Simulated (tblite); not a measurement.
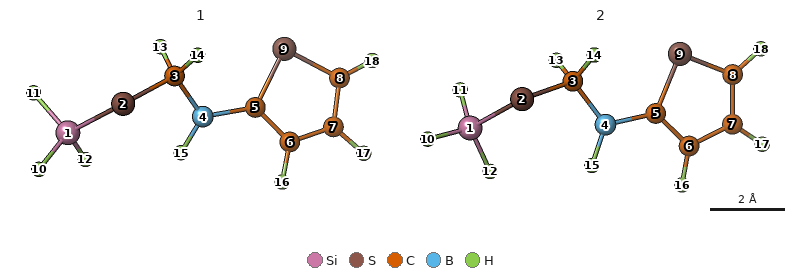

Two geometries of C5H9BS2Si, drawn at one scale. One is the start of a relaxation, the other its converged end. The picture is a ball-and-stick view, seen at a tilt.

Computed with GFN2-xTB geometry optimisation, gas phase in tblite 0.8.0. 

> Which one is relaxed?

Structure 2 is the relaxed one. The energy falls by 18.0 kcal/mol in 128 geometry steps. H11 moves most after the best rigid fit: 0.92 Å. By element the largest moves are H 0.92 Å, S 0.52 Å, C 0.30 Å, B 0.25 Å, Si 0.14 Å. Near-neighbour distances that change, for instance: C5–S9 1.841 → 1.751 Å, C8–S9 1.762 → 1.708 Å, Si1–H10 1.503 → 1.451 Å, C6–H16 1.127 → 1.076 Å. Bond angles that change, for instance: Si1–S2–C3 113.5° → 101.4°, S9–C8–H18 127.0° → 119.6°, H10–Si1–H12 105.6° → 112.7°. Among other motions, torsion angles change about B4–C5 by about 30°, Si1–S2 by about 25°. The run took 2.2 s on 1 thread of Arm Neoverse N1, on a shared host.
